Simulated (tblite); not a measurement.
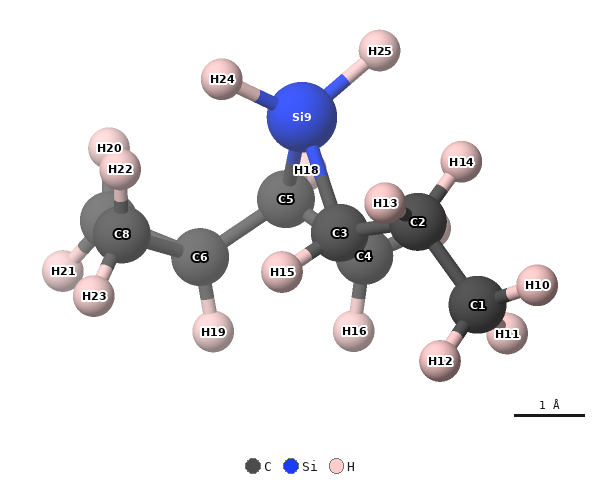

The starting structure (ball-and-stick view, seen at a tilt; atoms are numbered from 1 in the order of the input). Bond lengths as drawn: C–C 1.46 to 1.52 Å, C–H 1.09 to 1.13 Å, C–Si 1.84 to 1.85 Å and H–Si 1.44 to 1.48 Å.

Geometry relaxation, with input and output: C8H16Si (part 1 of 2)

C8H16Si, computed with GFN2-xTB geometry optimisation, gas phase (tblite 0.8.0).

It belongs to a series of runs on one base structure; here: constitutional isomer.

### Input
```
{"job": {"kind": "relax", "xc": "GFN2-xTB", "basis": "xTB"}, "charge": 0, "multiplicity": 1}
C     -3.240600    -0.787100     0.108100
C     -2.348400     0.396400     0.187500
C     -0.867800     0.101500     0.028800
C     -0.243200    -0.818100     0.981600
C      1.081800    -0.078900     0.986800
C      1.909100    -0.566200    -0.157200
C      3.290200    -0.018200    -0.443100
C      2.142700     0.345100    -1.340300
Si     0.125800     1.474000     0.777700
H     -4.285300    -0.459600     0.363000
H     -2.980400    -1.618200     0.789100
H     -3.303600    -1.177500    -0.937500
H     -2.613100     1.119000    -0.604200
H     -2.507600     0.916400     1.157400
H     -0.601100    -0.057700    -1.016200
H     -0.084600    -1.857100     0.574600
H     -0.602500    -0.840500     2.040000
H      1.586700    -0.164000     1.980700
H      1.800900    -1.658300    -0.356100
H      3.678800     0.753300     0.265000
H      4.045100    -0.734100    -0.854100
H      1.891300     1.411600    -1.305000
H      1.999500    -0.161900    -2.303700
H      0.595700     2.475600    -0.147400
H     -0.480300     2.028600     2.012400
```

The first line tells a small driver script what to run in tblite; the rest is the geometry in Å.

Command:
```bash
OMP_NUM_THREADS=1 python <driver script> task.json out
```

### The program's output
```
step      E/eV     max force
  0    -732.75572    3.135
  1    -733.17599    1.120
  2    -733.30213    0.911
  3    -733.44376    0.614
  4    -733.50224    0.587
  5    -733.56272    0.438
  6    -733.58982    0.293
  7    -733.61607    0.307
  8    -733.63641    0.352
  9    -733.65381    0.281
 10    -733.66658    0.240
 11    -733.67714    0.274
 12    -733.68805    0.249
 13    -733.70138    0.288
 14    -733.71538    0.267
 15    -733.72772    0.231
 16    -733.73854    0.223
 17    -733.74922    0.229
 18    -733.75903    0.234
 19    -733.76695    0.192
 20    -733.77346    0.172
 21    -733.78033    0.198
 22    -733.78881    0.215
 23    -733.79742    0.246
 24    -733.80378    0.187
 25    -733.80837    0.158
 26    -733.81279    0.151
 27    -733.81737    0.145
 28    -733.82132    0.139
 29    -733.82437    0.127
 30    -733.82729    0.132
 31    -733.83098    0.155
 32    -733.83541    0.152
 33    -733.83941    0.141
 34    -733.84245    0.125
 35    -733.84517    0.134
 36    -733.84808    0.154
 37    -733.85080    0.111
 38    -733.85277    0.091
 39    -733.85414    0.072
 40    -733.85536    0.081
 41    -733.85672    0.096
 42    -733.85818    0.095
 43    -733.85970    0.088
 44    -733.86142    0.099
 45    -733.86356    0.104
 46    -733.86600    0.102
 47    -733.86829    0.100
 48    -733.87029    0.096
 49    -733.87235    0.093
 50    -733.87503    0.131
 51    -733.87820    0.131
 52    -733.88108    0.138
 53    -733.88319    0.115
 54    -733.88503    0.078
 55    -733.88659    0.096
 56    -733.88847    0.095
 57    -733.89051    0.101
 58    -733.89289    0.107
 59    -733.89603    0.132
 60    -733.90066    0.163
 61    -733.90536    0.192
 62    -733.90931    0.225
 63    -733.91391    0.152
 64    -733.91755    0.119
 65    -733.92047    0.143
 66    -733.92443    0.137
 67    -733.92796    0.132
 68    -733.93093    0.123
 69    -733.93291    0.130
 70    -733.93513    0.093
 71    -733.93713    0.076
 72    -733.93869    0.085
 73    -733.94048    0.122
 74    -733.94253    0.126
 75    -733.94442    0.074
 76    -733.94554    0.069
 77    -733.94612    0.057
 78    -733.94659    0.047
 79    -733.94712    0.052
 80    -733.94770    0.044
 81    -733.94822    0.039
 82    -733.94852    0.034
 83    -733.94871    0.027
 84    -733.94889    0.024
 85    -733.94905    0.032
 86    -733.94919    0.025
 87    -733.94928    0.020
 88    -733.94935    0.021
 89    -733.94943    0.020
 90    -733.94950    0.020
 91    -733.94957    0.017
 92    -733.94963    0.015
 93    -733.94969    0.017
 94    -733.94976    0.019
 95    -733.94985    0.020
 96    -733.94994    0.017
 97    -733.95002    0.014
 98    -733.95008    0.013
 99    -733.95012    0.013
100    -733.95016    0.014
101    -733.95020    0.015
102    -733.95025    0.014
103    -733.95029    0.012
104    -733.95032    0.013
105    -733.95035    0.011
106    -733.95039    0.014
107    -733.95043    0.015
108    -733.95047    0.012
109    -733.95050    0.010
```

### Trajectory as extended XYZ (Å, eV, eV/Å), 9 of the 110 frames kept, from step=0 to step=109
```
25
Properties=species:S:1:pos:R:3:forces:R:3 step=0 energy=-732.75572
C    -3.2406   -0.7871    0.1081   -1.9380  -1.0020  -0.5130
C    -2.3484    0.3964    0.1875    0.0850   0.8310  -0.0150
C    -0.8678    0.1015    0.0288   -2.6130   1.5130  -0.8440
C    -0.2432   -0.8181    0.9816    1.2440  -2.5560   0.7600
C     1.0818   -0.0789    0.9868    1.9480  -1.1260   2.0750
C     1.9091   -0.5662   -0.1572    0.8120   0.2100  -0.1950
C     3.2902   -0.0182   -0.4431    0.5600  -0.4880   0.0970
C     2.1427    0.3451   -1.3403    0.0930  -0.3340  -0.2600
Si    0.1258    1.4740    0.7777    0.1150   2.4110   0.0570
H    -4.2853   -0.4596    0.3630    0.7600  -0.4220  -0.1430
H    -2.9804   -1.6182    0.7891    0.0510   0.5460  -0.3740
H    -3.3036   -1.1775   -0.9375    0.2250   0.1220   0.8060
H    -2.6131    1.1190   -0.6042   -0.1110  -0.1560   0.2850
H    -2.5076    0.9164    1.1574   -0.0050  -0.3650  -0.4280
H    -0.6011   -0.0577   -1.0162   -0.1590  -0.4970   0.1740
H    -0.0846   -1.8571    0.5746   -0.5520   0.5390   0.7430
H    -0.6025   -0.8405    2.0400   -0.3990  -0.1180  -1.1130
H     1.5867   -0.1640    1.9807    0.2430  -0.2890  -0.6480
H     1.8009   -1.6583   -0.3561   -0.0370   0.9410  -0.0210
H     3.6788    0.7533    0.2650   -0.2850  -0.7580  -0.9160
H     4.0451   -0.7341   -0.8541   -0.5980   0.8030   0.6460
H     1.8913    1.4116   -1.3050   -0.2240  -0.8340  -0.1830
H     1.9995   -0.1619   -2.3037    0.4740   0.5860   0.2830
H     0.5957    2.4756   -0.1474    0.0370   0.5830   0.0340
H    -0.4803    2.0286    2.0124    0.2780  -0.1380  -0.3040
25
Properties=species:S:1:pos:R:3:forces:R:3 step=14 energy=-733.71538
C    -3.3137   -0.8333    0.0802   -0.0570   0.0150  -0.0310
C    -2.4601    0.4212    0.2162    0.0270   0.0680   0.0570
C    -0.9686    0.1913    0.0651    0.0680   0.1480  -0.0420
C    -0.2476   -0.8066    0.9827    0.1000  -0.1270   0.0750
C     1.1325   -0.1064    1.0160   -0.0020  -0.0830   0.0620
C     1.9718   -0.5653   -0.1504    0.0150  -0.0200  -0.1030
C     3.3372   -0.0247   -0.4333    0.1710  -0.0150   0.0100
C     2.2115    0.2845   -1.3610   -0.0410  -0.0060  -0.1130
Si    0.2098    1.5443    0.7315   -0.0720   0.2410   0.0890
H    -4.3500   -0.5879    0.3089   -0.0010  -0.0930  -0.0070
H    -2.9749   -1.6015    0.7746   -0.0400   0.0460  -0.0710
H    -3.2771   -1.2308   -0.9333    0.0830  -0.0080   0.0560
H    -2.7488    1.1580   -0.5396   -0.1200  -0.0520   0.0350
H    -2.6499    0.8745    1.1907   -0.0470  -0.0410   0.0870
H    -0.7491   -0.0977   -0.9609   -0.0330   0.0740  -0.1640
H    -0.1863   -1.8296    0.6111   -0.1280  -0.0570  -0.0410
H    -0.7094   -0.8269    1.9704    0.0550   0.0130   0.0240
H     1.6940   -0.2935    1.9343   -0.0770   0.1060   0.0810
H     1.8577   -1.6247   -0.3591    0.0100  -0.0630   0.0370
H     3.7468    0.7706    0.1630   -0.1050   0.1420   0.1860
H     4.0926   -0.7103   -0.7728    0.1440  -0.1730  -0.0360
H     1.8466    1.2952   -1.3635   -0.0630   0.0840  -0.0430
H     2.1959   -0.1753   -2.3336    0.0210  -0.1070  -0.1370
H     0.6424    2.7082   -0.0355    0.0750  -0.0410  -0.1030
H    -0.3143    2.0909    1.9859    0.0180  -0.0510   0.0930
25
Properties=species:S:1:pos:R:3:forces:R:3 step=27 energy=-733.81737
C    -3.2988   -0.8686    0.0765    0.0470   0.0490   0.0060
C    -2.5412    0.4388    0.3032    0.0560   0.0110   0.0230
C    -1.0375    0.3067    0.0944    0.0060  -0.1350  -0.0260
C    -0.2862   -0.7562    0.9285   -0.0590   0.0300  -0.0580
C     1.1128   -0.0973    0.9402    0.0010   0.0490  -0.0320
C     1.9960   -0.5982   -0.1833    0.0150   0.0280   0.0400
C     3.3632   -0.0195   -0.4074   -0.0510   0.0510  -0.0640
C     2.2757    0.1994   -1.4216    0.0880   0.0230   0.0170
Si    0.2182    1.5952    0.7429    0.1040  -0.0830  -0.0290
H    -4.3659   -0.7149    0.2172   -0.0340   0.0130   0.0190
H    -2.9696   -1.6310    0.7772    0.0250  -0.0150   0.0010
H    -3.1429   -1.2357   -0.9349    0.0590  -0.0080  -0.0260
H    -2.9264    1.1907   -0.3907    0.0150   0.0410   0.0330
H    -2.7401    0.7951    1.3161   -0.0020  -0.0200   0.0470
H    -0.8504    0.0996   -0.9628   -0.0310  -0.0300  -0.0150
H    -0.3138   -1.7688    0.5226    0.0350   0.0320  -0.0300
H    -0.6897   -0.7796    1.9425   -0.0090  -0.0700  -0.0310
H     1.6449   -0.2522    1.8834   -0.0430  -0.0610  -0.0050
H     1.9165   -1.6737   -0.3274    0.0050   0.0370   0.0140
H     3.6703    0.8203    0.2029   -0.0940  -0.0400  -0.0520
H     4.1843   -0.6779   -0.6640   -0.1190   0.0190   0.0370
H     1.8593    1.1933   -1.5009    0.0210  -0.0700  -0.0010
H     2.3451   -0.3088   -2.3751    0.0040  -0.0220   0.1030
H     0.7367    2.6952   -0.0577   -0.0140   0.0580  -0.0570
H    -0.1712    2.0723    2.0660   -0.0240   0.1140   0.0860
25
Properties=species:S:1:pos:R:3:forces:R:3 step=41 energy=-733.85672
C    -3.2572   -0.8595    0.0763   -0.0080   0.0070   0.0120
C    -2.5474    0.4572    0.3851   -0.0110  -0.0170  -0.0030
C    -1.0588    0.3448    0.0988   -0.0160   0.0830  -0.0060
C    -0.3096   -0.7633    0.8595   -0.0020   0.0130  -0.0240
C     1.0828   -0.1025    0.9314    0.0160   0.0070  -0.0090
C     1.9892   -0.6002   -0.1674    0.0410  -0.0230   0.0110
C     3.3386    0.0122   -0.3790    0.0210  -0.0060   0.0420
C     2.2860    0.1407   -1.4363   -0.0030   0.0000  -0.0070
Si    0.2336    1.6094    0.7368   -0.0260   0.0370  -0.0040
H    -4.3369   -0.7536    0.1632    0.0180   0.0040   0.0110
H    -2.9287   -1.6311    0.7697   -0.0430  -0.0040  -0.0360
H    -3.0211   -1.1883   -0.9353   -0.0420   0.0310   0.0290
H    -2.9766    1.2568   -0.2254    0.0190  -0.0070   0.0330
H    -2.7055    0.7184    1.4351   -0.0090  -0.0100  -0.0260
H    -0.9294    0.1830   -0.9756    0.0050  -0.0150   0.0070
H    -0.3128   -1.7359    0.3677    0.0000  -0.0330  -0.0040
H    -0.7262   -0.8790    1.8608   -0.0080  -0.0290  -0.0130
H     1.5820   -0.2951    1.8855    0.0020   0.0050   0.0060
H     1.9401   -1.6803   -0.2752    0.0490  -0.0330   0.0220
H     3.5771    0.8887    0.2034    0.0030   0.0550  -0.0070
H     4.1850   -0.6343   -0.5515    0.0290  -0.0030  -0.0510
H     1.8519    1.1115   -1.6085   -0.0500   0.0440   0.0690
H     2.4027   -0.4316   -2.3442    0.0080  -0.0590  -0.0120
H     0.7267    2.6748   -0.1338    0.0110  -0.0300  -0.0100
H    -0.0965    2.1813    2.0468   -0.0050  -0.0180  -0.0320
```

Timing: the GFN2-xTB geometry optimisation behind this (25 atoms in its input) took 1.9 s of wall time on one thread of Arm Neoverse N1, with a peak memory of 0.18 GiB. The host was shared with other jobs.
